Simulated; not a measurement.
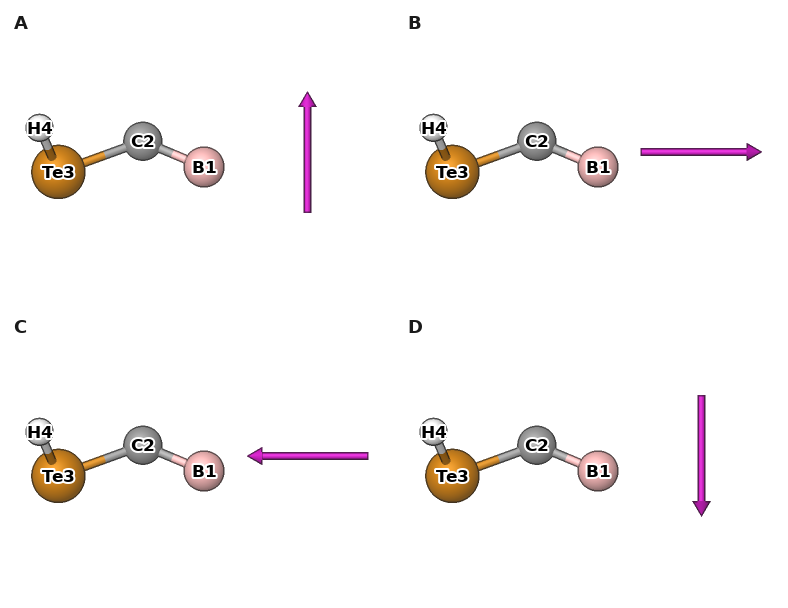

The same molecule four times, each with an arrow. The geometry was computed by an optimisation with PBE0-D4/def2-TZVP. No frequency run is at hand to confirm it as a minimum. Method: RKS PBE0-D4/def2-TZVP, core potentials on Te.

Question: Which arrow points along the dipole moment, from the negative to the positive end?

Answer: C. The dipole moment is 3.42 D; it points from the side of B1 to the side of H4 (the outermost atoms at the two ends).

Timing: the PBE0-D4/def2-TZVP run behind this (4 atoms in its input) took 14 s of wall time on 2 threads of Arm Neoverse V1. The host was shared, so the time is rough. The program was a development build.
